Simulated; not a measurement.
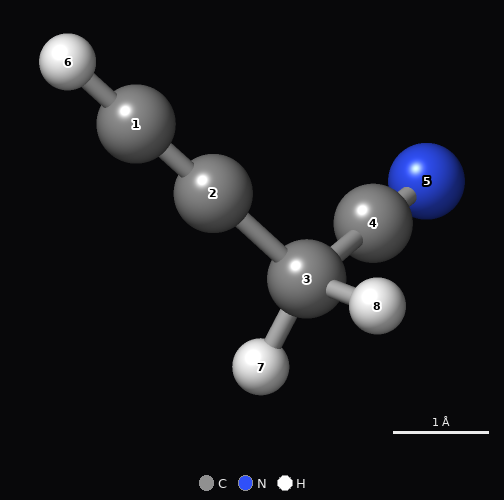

*The structure (ball-and-stick view, seen at a tilt; atoms are numbered from 1 in the order of the input).*

Bond lengths as drawn: C–C 1.20 to 1.46 Å, C–H 1.06 to 1.10 Å and C–N 1.15 Å.

## Run report: C₄H₃N, single-point calculation

System: C₄H₃N, multiplicity 3.
Method: RPA (PBE0)/cc-pVDZ, UKS.

The geometry is that of the parent species in another charge or spin state. The geometry comes from this level: PBE0-D4/def2-TZVP.

Input:
```yaml
crystal:
  periodic: [false, false, false]
  atoms:
    - {symbol: C, position_ang: [-0.663200, 1.869200, 0.133500]}
    - {symbol: C, position_ang: [-0.230100, 0.758300, 0.240700]}
    - {symbol: C, position_ang: [0.298200, -0.589900, 0.384900]}
    - {symbol: C, position_ang: [0.347100, -1.320800, -0.878200]}
    - {symbol: N, position_ang: [0.393200, -1.911500, -1.861500]}
    - {symbol: H, position_ang: [-1.049000, 2.856400, 0.033300]}
    - {symbol: H, position_ang: [-0.314400, -1.162400, 1.089600]}
    - {symbol: H, position_ang: [1.310400, -0.556500, 0.801900]}
basis:
  gaussian:
    orbitals: cc-pVDZ
hamiltonian:
  xc: pbe0
magnetization:
  spin_polarized: true
  initial_magnetization: 2
correlation:
  method: rpa
  frozen_orbitals: {C: 1, H: 0, "N": 1}
accuracy: high
```

Launch command:
```bash
dft run input.yaml --threads 1 --pin off --max-ram 2610MiB --events-out events.jsonl --progress --plain --runs-dir runs
```

What the program printed:
```
Functional definition: PBE0
  name "PBE0"
  parameter a = 0.25
  parameter kappa = 0.804
  parameter beta = 0.06672455060314922
  exchange = (1 - a)*pbe_x(kappa = kappa, mu = beta*pi^2/3) + a*exact_x
  correlation = pbe_c(beta = beta)
1878 factors; integrals over basis functions are off by at most 3.4e-9 eV
mean field evaluation 1: about -5665.1374 eV, gradient 3.2e1 eV
mean field evaluation 2: about -5665.5050 eV, gradient 3.2e1 eV
mean field evaluation 4: about -5665.4111 eV, gradient 2.9e1 eV
mean field evaluation 8: about -5671.0888 eV, gradient 5.5e-1 eV
mean field evaluation 16: about -5671.1094 eV, gradient 2.4e-2 eV
mean field evaluation 32: about -5671.7479 eV, gradient 9.3e-2 eV
mean field evaluation 64: about -5671.7493 eV, gradient 1.2e-2 eV
mean field evaluation 96: about -5666.5123 eV, gradient 3.0e1 eV
mean field evaluation 128: about -5671.6938 eV, gradient 2.6e0 eV
mean field -5671.74934366 eV, -208.4329439296 hartree, gradient 2.9e-8 eV, S^2 2.007257; 4 other end points of the search recorded, 0 dependent functions left out
5 core orbitals not correlated: weight in the atoms' cores, before any rotation towards them, 1.000 or more for the frozen orbitals, at most 0.000 for the correlated occupied ones
reference -5643.58374148 eV, -207.3978771411 hartree; 13, 11 occupied and 67, 69 virtual orbitals, 1878 factors
Total energy: -5667.44831371 eV, -208.2748839946 hartree
```

Key numbers:

| quantity | value |
| --- | --- |
| outcome | converged |
| total energy | −208.274884 hartree |
| SCF energy | −208.432944 hartree |
| correlation energy | −0.877007 hartree |
| basis functions | 85 |
| ⟨S²⟩ | 2.007 |
| SCF solution under orbital rotations | stable |
| hardware | 1 thread of Arm Neoverse V2, 112 GiB of memory available, shared host |
| wall time | 77 s |
| peak memory | 0.47 GiB |
